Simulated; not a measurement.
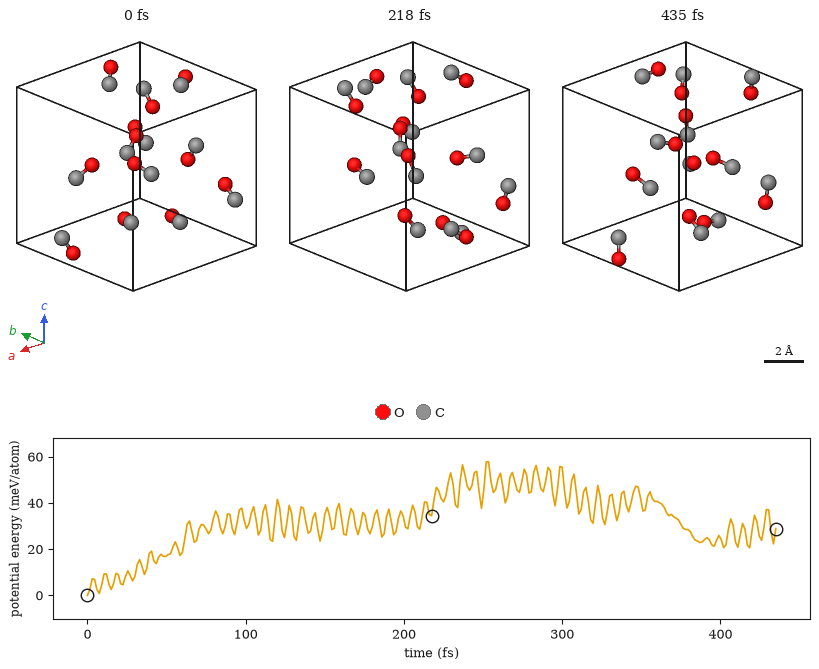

Molecular dynamics of a periodic cell with 12 CO at 0.802 g/cm³, 435 fs long. Frames and the history of the run. A ball-and-stick model of the simulation cell, seen from a free direction. Atoms that leave the cell re-enter on the other side.

The calculation used DFT PBE, scalar-relativistic, plane waves, PAW. Run with plane-wave cutoff 420 eV; k-point mesh 1 × 1 × 1; Fermi-Dirac smearing 0.05 eV; low-accuracy preset; Langevin thermostat (NVT); set temperature 500 K; time step 1.5 fs; friction 0.02 per fs.

Input
```yaml
accuracy: low
crystal:
  lattice:
    - [8.862095, 0.0, 0.0]
    - [0.0, 8.862095, 0.0]
    - [0.0, 0.0, 8.862095]
  atoms:
    - { symbol: O, position: [0.20500721, 0.383226, 0.02062931] }
    - { symbol: C, position: [0.16400699, 0.46472281, -0.06928151] }
    - { symbol: O, position: [0.41360004, 0.14115906, 0.62598974] }
    - { symbol: C, position: [0.30258698, 0.18844854, 0.66910821] }
    - { symbol: O, position: [0.73433206, 0.25585722, 0.890712] }
    - { symbol: C, position: [0.75063963, 0.14587157, 0.82704776] }
    - { symbol: O, position: [0.82958762, 0.68619776, 0.97961331] }
    - { symbol: C, position: [0.81267875, 0.79978858, 1.03656464] }
    - { symbol: O, position: [0.68344113, -0.00917662, 0.3884045] }
    - { symbol: C, position: [0.58712408, 0.02502816, 0.31112249] }
    - { symbol: O, position: [0.46433234, 0.53143605, 0.67355098] }
    - { symbol: C, position: [0.49489771, 0.57691836, 0.5577048] }
    - { symbol: O, position: [0.07324434, 0.18125118, 0.35642021] }
    - { symbol: C, position: [0.01146734, 0.16187825, 0.2457951] }
    - { symbol: O, position: [0.67646164, 0.40537592, 0.24119192] }
    - { symbol: C, position: [0.57958542, 0.45458643, 0.17332804] }
    - { symbol: O, position: [0.41205031, 0.80549558, 0.01259948] }
    - { symbol: C, position: [0.39372022, 0.83671891, -0.11027501] }
    - { symbol: O, position: [0.86072545, 0.49164263, 0.61183898] }
    - { symbol: C, position: [0.97501325, 0.50688917, 0.55594316] }
    - { symbol: O, position: [0.99930733, 0.8833419, 0.61665072] }
    - { symbol: C, position: [1.03894656, 0.91758199, 0.73360539] }
    - { symbol: O, position: [0.24021274, 0.78367152, 0.35306733] }
    - { symbol: C, position: [0.15087326, 0.73401313, 0.27584788] }
basis:
  ecutwfc: 420.0
kpoints:
  mp_grid: { grid: [1, 1, 1] }
hamiltonian:
  xc: pbe
scf:
  occupations: { method: fermi_dirac, width: 0.05 }
  lower_state_search: "off"
md:
  timestep: 1.5
  n_steps: 290
  ensemble: nvt_langevin
  temperature: 500.0
  initial_velocities: maxwell_boltzmann
  seed: 775788
  friction: 0.02
```

Launched with:
```bash
dft run input.yaml --threads 1 --pin off --max-ram 3072MiB --backend cpu --events-out ev --progress --plain --runs-dir out
```

Q: Describe the run.

A: Over the second half the temperature averages 518 K (spread ±85 K). The potential energy still changes at the end, so equilibrium isn't shown. The potential energy in the second half lies on average 39.2 meV per atom above the first frame. In the second half of the run the atoms are, in the root-mean-square, this far from where they began (common drift taken out): C 1.12 Å, O 1.09 Å. The molecules turn and drift from their places.

Limits of the set-up: the program's low-accuracy preset was used.

Cost: the PBE dynamics run behind this (24 atoms in its input) took 21 min on one thread of Arm Neoverse V1, with a peak memory of 0.55 GiB. The host was shared, so the time is rough. The program was a development build.
